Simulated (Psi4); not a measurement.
# C3H7Cl (1-chloropropane): wB97X-V/6-31G(d) (spherical functions)

Aim: the energy change on altering one bond length of C3H7Cl (1-chloropropane) at wB97X-V/6-31G* (spherical functions), from 2 runs. 

Program for the calculation: Psi4 1.11.

## Step 1: Starting point

The species is C3H7Cl (11 atoms), meant as a singlet with charge 0. As SMILES, `CCCCl`. The coordinates come from a PBE0-D4/def2-TZVP relaxation. This is one conformer, not always the lowest.

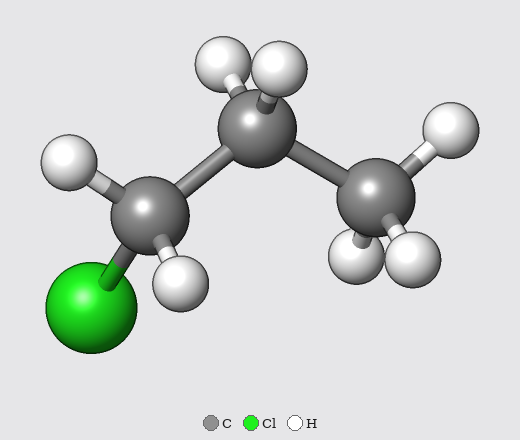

Viewed from a chosen angle; carbon grey, chlorine green, hydrogen white.

## Step 2: The energy at wB97X-V/6-31G(d) (spherical functions)

Input file c3h7cl.xyz:

```xyz
11
C3H7Cl
C     -0.811400     1.004000     0.042600
C     -0.136300    -0.246800     0.573600
C      0.973200    -0.768100    -0.310500
Cl     0.367700    -1.319700    -1.901800
H     -1.275800     0.816000    -0.927000
H     -1.588000     1.349300     0.727700
H     -0.090500     1.816700    -0.083200
H     -0.872100    -1.041800     0.726600
H      0.310900    -0.042500     1.554000
H      1.471500    -1.627200     0.136700
H      1.716000     0.003200    -0.518100
```

Input file c3h7cl_ase.py:

```python
import numpy as np
from ase.calculators.psi4 import Psi4
from ase.io import read

atoms = read('c3h7cl.xyz')
calc = Psi4(atoms=atoms, method='wb97x-v', basis='6-31G*', memory='1600MB', num_threads=1, charge=0, multiplicity=1, label='psi4-calc')
calc.psi4.set_options({'puream': True, 'e_convergence': 1e-09, 'd_convergence': 1e-08, 'scf_type': 'pk', 'dft_radial_points': 99, 'dft_spherical_points': 590})
atoms.calc = calc

print(f'energy: {atoms.get_potential_energy():.6f} eV')
```

Run with:

```
$ python c3h7cl_ase.py
```

psi4-calc.dat:

```text
[...]
  Running in c1 symmetry.
[...]
  Nuclear repulsion =  163.291933760511938
[...]
  Multiplicity = 1
[...]
  Nalpha       = 21
  Nbeta        = 21
[...]
    Number of basis functions: 74
[...]
   @RKS iter   1:  -578.51268497005333   -4.57156e-01   5.75254e-03 DIIS/ADIIS
[...]
   @RKS iter  11:  -578.61587635137505   -6.93490e-12   7.94793e-09 DIIS
[...]
    Orbital Energies [Eh]
    ---------------------
    Doubly Occupied:
       1A   -101.495747     2A    -10.333469     3A    -10.286123
       4A    -10.266265     5A     -9.539224     6A     -7.295265
       7A     -7.285127     8A     -7.284982     9A     -0.992966
      10A     -0.903525    11A     -0.805759    12A     -0.713703
      13A     -0.590596    14A     -0.581831    15A     -0.536096
      16A     -0.505141    17A     -0.471427    18A     -0.461494
      19A     -0.444838    20A     -0.394081    21A     -0.392158
[...]
  @RKS Final Energy:  -578.61587635137505
   => Energetics <=
    Nuclear Repulsion Energy =            163.2919337605119381
    One-Electron Energy =               -1117.7247592957655797
    Two-Electron Energy =                 409.7665986088339309
    DFT Exchange-Correlation Energy =     -34.1163064371390590
    Empirical Dispersion Energy =           0.0000000000000000
    VV10 Nonlocal Energy =                  0.1666570121837068
    Total Energy =                       -578.6158763513751637
[...]
 Multipole Moments:
 ------------------------------------------------------------------------------------
     Multipole            Electronic (a.u.)      Nuclear  (a.u.)        Total (a.u.)
 ------------------------------------------------------------------------------------
 L = 1.  Multiply by 2.5417464519 to convert [e a0] to [Debye]
 Dipole X            :          1.7590756           -1.5729003            0.1861752
 Dipole Y            :         -5.3571515            5.6586417            0.3014902
 Dipole Z            :         -6.8977545            7.6862790            0.7885245
 Magnitude           :                                                    0.8644816
[...]
```

The script printed:

```text
energy: -15744.939971 eV
```

It took 2.4 min on 1 thread of Intel Xeon 6975P-C (Granite Rapids), shared host; peak memory 0.93 GiB.

## Step 3: The distorted shape at the same level

Input file input.in:

```
memory 1600 MB

molecule m {
  0 1
  C
  C 1 1.517307
  C 2 1.511415 1 113.96846
  Cl 3 1.789729 2 112.21251 1 -64.72474
  H 1 1.091392 2 110.99165 3 61.10374
  H 1 1.091651 5 108.0186 2 -121.8458
  H 1 1.09362 5 107.83681 6 -116.28149
  H 2 1.094 3 108.95899 4 59.07326
  H 2 1.096773 8 106.53416 3 -114.79865
  H 3 1.6338 2 111.57482 8 -59.80275
  H 3 1.090758 2 111.55183 8 178.11333
  symmetry c1
  no_reorient
  no_com
}

set basis 6-31G*
set reference rks
set puream true
set e_convergence 1e-09
set d_convergence 1e-08
set scf_type pk
set dft_radial_points 99
set dft_spherical_points 590

result, w = energy('wb97x-v', return_wfn=True)
print_variables()
```

Run with:

```
$ psi4 -n 1 input.in input.out
```

input.out:

```text
[...]
  Running in c1 symmetry.
[...]
  Nuclear repulsion =  161.242582205907098
[...]
  Multiplicity = 1
[...]
  Nalpha       = 21
  Nbeta        = 21
[...]
    Number of basis functions: 74
[...]
   @RKS iter   1:  -578.42421751846950   -6.04648e-01   5.89118e-03 ADIIS/DIIS
[...]
   @RKS iter  12:  -578.53938970320326   -1.59162e-12   2.86653e-09 DIIS
[...]
    Orbital Energies [Eh]
    ---------------------
    Doubly Occupied:
       1A   -101.503373     2A    -10.377434     3A    -10.291236
       4A    -10.272050     5A     -9.546634     6A     -7.302788
       7A     -7.292520     8A     -7.292331     9A     -0.993652
      10A     -0.908707    11A     -0.797915    12A     -0.708389
      13A     -0.590150    14A     -0.556871    15A     -0.531268
      16A     -0.508073    17A     -0.469331    18A     -0.452325
      19A     -0.447992    20A     -0.399540    21A     -0.374976
[...]
  @RKS Final Energy:  -578.53938970320326
   => Energetics <=
    Nuclear Repulsion Energy =            161.2425822059070981
    One-Electron Energy =               -1113.4644984746919363
    Two-Electron Energy =                 407.5268317983807833
    DFT Exchange-Correlation Energy =     -34.0107566936851882
    Empirical Dispersion Energy =           0.0000000000000000
    VV10 Nonlocal Energy =                  0.1664514608858912
    Total Energy =                       -578.5393897032032555
[...]
 Multipole Moments:
 ------------------------------------------------------------------------------------
     Multipole            Electronic (a.u.)      Nuclear  (a.u.)        Total (a.u.)
 ------------------------------------------------------------------------------------
 L = 1.  Multiply by 2.5417464519 to convert [e a0] to [Debye]
 Dipole X            :         -5.3901810            5.9916666            0.6014856
 Dipole Y            :         -6.6342910            7.1500929            0.5158019
 Dipole Z            :          2.0654708           -2.2050299           -0.1395591
 Magnitude           :                                                    0.8045578
[...]
```

Run time: 2.6 min. Hardware: 1 thread of Intel Xeon 6975P-C (Granite Rapids), shared host; peak memory 0.92 GiB.

## Step 4: Results

Level: wB97X-V/6-31G* (spherical functions).

| quantity | value |
| --- | --- |
| first shape: total energy | -578.61588 Eh |
| first shape: dipole moment | 2.20 D |
| first shape: HOMO energy | -10.67 eV |
| first shape: LUMO energy | 3.71 eV |
| first shape: HOMO–LUMO gap | 14.38 eV |
| distorted shape: total energy | -578.53939 Eh |
| distorted shape: dipole moment | 2.04 D |
| distorted shape: HOMO energy | -10.20 eV |
| distorted shape: LUMO energy | 2.05 eV |
| distorted shape: HOMO–LUMO gap | 12.25 eV |
| energy change with the C3–H10 bond stretched from 1.089 to 1.634 Å | 2.081 eV |

In words: With the C3–H10 bond stretched from 1.089 to 1.634 Å the energy rises by 2.08 eV (201 kJ/mol). The first shape isn't relaxed at this level, so the change isn't measured from a minimum.
